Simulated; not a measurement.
## Frequency calculation, with input and output: C$_{3}$H$_{12}$AlN

System: C$_{3}$H$_{12}$AlN, SMILES C[N+](C)(C)[AlH3-].
Method: HF/3-21G, RHF.

The geometry was optimised with HF/3-21G. Figures and captions count atoms from 1; the log counts them from 0 in places.

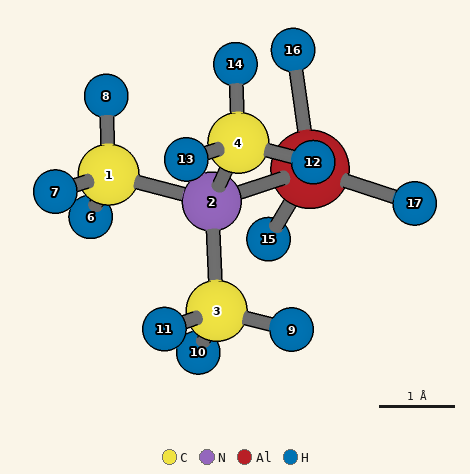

*The structure (ball-and-stick view, seen at a tilt; atoms are numbered from 1 in the order of the input). Sticks mark near contacts.*

## The input
```yaml
crystal:
  periodic: [false, false, false]
  atoms:
    - symbol: C
      position_ang: [-0.420136, 0.340660, -1.445511]
    - symbol: N
      position_ang: [0.082768, -0.036982, -0.086324]
    - symbol: C
      position_ang: [1.396678, 0.634234, 0.170621]
    - symbol: C
      position_ang: [0.250119, -1.522988, -0.004520]
    - symbol: Al
      position_ang: [-1.258786, 0.562448, 1.312913]
    - symbol: H
      position_ang: [-0.548177, 1.412026, -1.488110]
    - symbol: H
      position_ang: [0.289188, 0.025061, -2.203032]
    - symbol: H
      position_ang: [-1.372748, -0.139116, -1.614000]
    - symbol: H
      position_ang: [1.742714, 0.364167, 1.157209]
    - symbol: H
      position_ang: [1.260705, 1.704331, 0.121141]
    - symbol: H
      position_ang: [2.123034, 0.321525, -0.571808]
    - symbol: H
      position_ang: [0.600999, -1.783689, 0.982881]
    - symbol: H
      position_ang: [0.965822, -1.855957, -0.748484]
    - symbol: H
      position_ang: [-0.705334, -1.994777, -0.179335]
    - symbol: H
      position_ang: [-1.291041, 2.164850, 1.056440]
    - symbol: H
      position_ang: [-2.580501, -0.264018, 0.860657]
    - symbol: H
      position_ang: [-0.535303, 0.068224, 2.679231]
basis:
  gaussian:
    orbitals: 3-21G.json
hamiltonian:
  xc: hf
phonons:
  temperatures:
    t_min: 298.15
    t_max: 298.15
    t_step: 1
```

Hardware: 1 thread of AMD EPYC (Zen 5), 176 GiB of memory available, shared host.

Command:
```bash
dft run molecule.yaml --threads 1 --pin off --max-ram 3480MiB --events-out events.jsonl --progress --plain --runs-dir runs
```

## Output
```
Functional definition: HF
  name "HF"
  exchange = exact_x
  correlation = 0
972 factors; integrals over basis functions are off by at most 5.0e-4 eV
mean field evaluation 1: about -11281.9558 eV, gradient 2.2e1 eV
mean field evaluation 2: about -11281.9485 eV, gradient 2.2e1 eV
mean field evaluation 4: about -11283.5090 eV, gradient 1.7e0 eV
mean field evaluation 8: about -11283.5158 eV, gradient 1.1e-2 eV
mean field -11283.51581308 eV, -414.6615578888 hartree, gradient 1.3e-5 eV, S^2 0.000000; 0 other end points of the search recorded, 0 dependent functions left out
the calculation of the forces begins
reference -11283.51581308 eV, -414.6615578888 hartree; 25, 25 occupied and 48, 48 virtual orbitals, 972 factors
these checks for a lower state are left out or cut short: stability, starts, cluster_reference, orbital_swaps, neighbouring_geometries, increment
972 factors; integrals over basis functions are off by at most 5.0e-4 eV
mean field evaluation 16: about -11283.5156 eV, gradient 1.2e-6 eV
mean field -11283.51561000 eV, -414.6615504260 hartree, gradient 1.2e-6 eV, S^2 0.000000; 0 other end points of the search recorded, 0 dependent functions left out
[... from here on the field's lines of each further geometry are left out, up to the last ...]
the calculation of the forces begins
reference -11283.51578338 eV, -414.6615567976 hartree; 25, 25 occupied and 48, 48 virtual orbitals, 972 factors
these checks for a lower state are left out or cut short: stability, starts, cluster_reference, orbital_swaps, neighbouring_geometries, increment
972 factors; integrals over basis functions are off by at most 5.0e-4 eV
mean field -11283.51578355 eV, -414.6615568038 hartree, gradient 1.2e-6 eV, S^2 0.000000; 0 other end points of the search recorded, 0 dependent functions left out
the calculation of the forces begins
reference -11283.51578355 eV, -414.6615568038 hartree; 25, 25 occupied and 48, 48 virtual orbitals, 972 factors
Total energy: -11283.51581308 eV, -414.6615578888 hartree
Atom 0 at    -0.420136     0.340660    -1.445511 Å, force    -0.000444     0.000186     0.000265 eV/Å
Atom 1 at     0.082768    -0.036982    -0.086324 Å, force    -0.000042     0.000011    -0.000003 eV/Å
Atom 2 at     1.396678     0.634234     0.170621 Å, force    -0.000262     0.000308     0.000399 eV/Å
Atom 3 at     0.250119    -1.522988    -0.004520 Å, force    -0.000377     0.000004     0.000413 eV/Å
Atom 4 at    -1.258786     0.562448     1.312913 Å, force     0.000151    -0.000071    -0.000161 eV/Å
Atom 5 at    -0.548177     1.412026    -1.488110 Å, force     0.000066    -0.000096     0.000007 eV/Å
Atom 6 at     0.289188     0.025061    -2.203032 Å, force     0.000122    -0.000053    -0.000146 eV/Å
Atom 7 at    -1.372748    -0.139116    -1.614000 Å, force     0.000123    -0.000054     0.000040 eV/Å
Atom 8 at     1.742714     0.364167     1.157209 Å, force    -0.000022    -0.000027    -0.000085 eV/Å
Atom 9 at     1.260705     1.704331     0.121141 Å, force    -0.000030    -0.000120    -0.000082 eV/Å
Atom 10 at     2.123034     0.321525    -0.571808 Å, force     0.000146    -0.000057    -0.000137 eV/Å
Atom 11 at     0.600999    -1.783689     0.982881 Å, force     0.000050     0.000086    -0.000080 eV/Å
Atom 12 at     0.965822    -1.855957    -0.748484 Å, force     0.000132    -0.000066    -0.000127 eV/Å
Atom 13 at    -0.705334    -1.994777    -0.179335 Å, force     0.000110     0.000068    -0.000023 eV/Å
Atom 14 at    -1.291041     2.164850     1.056440 Å, force     0.000165     0.000029    -0.000048 eV/Å
Atom 15 at    -2.580501    -0.264018     0.860657 Å, force     0.000023     0.000001    -0.000172 eV/Å
Atom 16 at    -0.535303     0.068224     2.679231 Å, force     0.000090    -0.000151    -0.000060 eV/Å
Dipole moment:     0.856665    -0.382773    -0.893499 e Å
Vibrations: 159.26 232.89 232.89 281.28 315.10 315.10 326.00 438.34 438.34 567.45 585.46 585.47 809.85 809.86 820.45 878.34 1074.55 1074.56 1181.86 1240.73 1240.74 1385.77 1385.77 1388.12 1603.65 1603.65 1642.19 1656.72 1667.72 1667.73 1680.32 1680.33 1693.86 1865.94 1865.95 1897.00 3199.56 3199.56 3208.06 3283.95 3283.96 3288.98 3313.90 3318.94 3318.95 cm⁻¹, zero-point energy 4.197430 eV
```

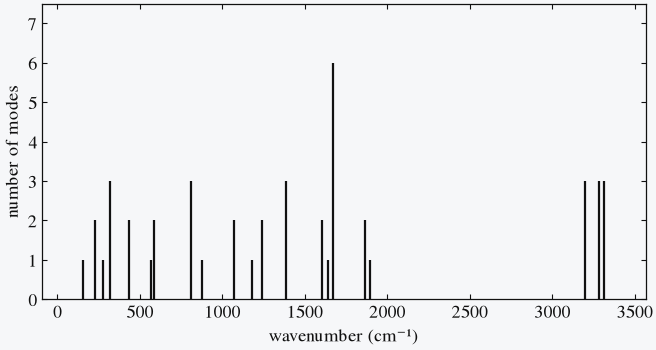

*Harmonic vibrational wavenumbers from the force constants; neighbouring modes closer than 14 cm⁻¹ are counted in one stick.*

45 modes from 159 to 3319 cm⁻¹, none imaginary.

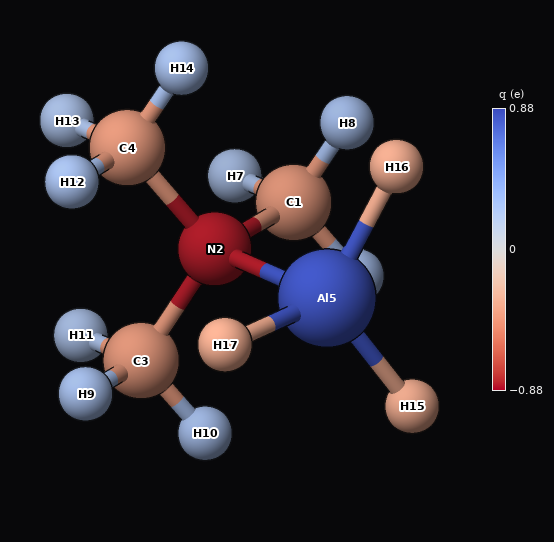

*Mulliken charges, as the colour of each atom (ball-and-stick view, seen at a tilt; atoms are numbered from 1 in the order of the input).*

By element: C −0.39, N −0.83, Al +0.82 and H −0.33 to +0.25 e.

## Results in brief

- outcome: converged
- total energy: −414.661558 hartree
- basis functions: 73
- largest force: 0.001 eV/Å
- zero-point energy: 0.154253 hartree
- dipole moment: 6.22 D
- wavenumbers, lowest and highest: 159 and 3319 cm⁻¹
- wall time: 71 s
- peak memory: 0.17 GiB
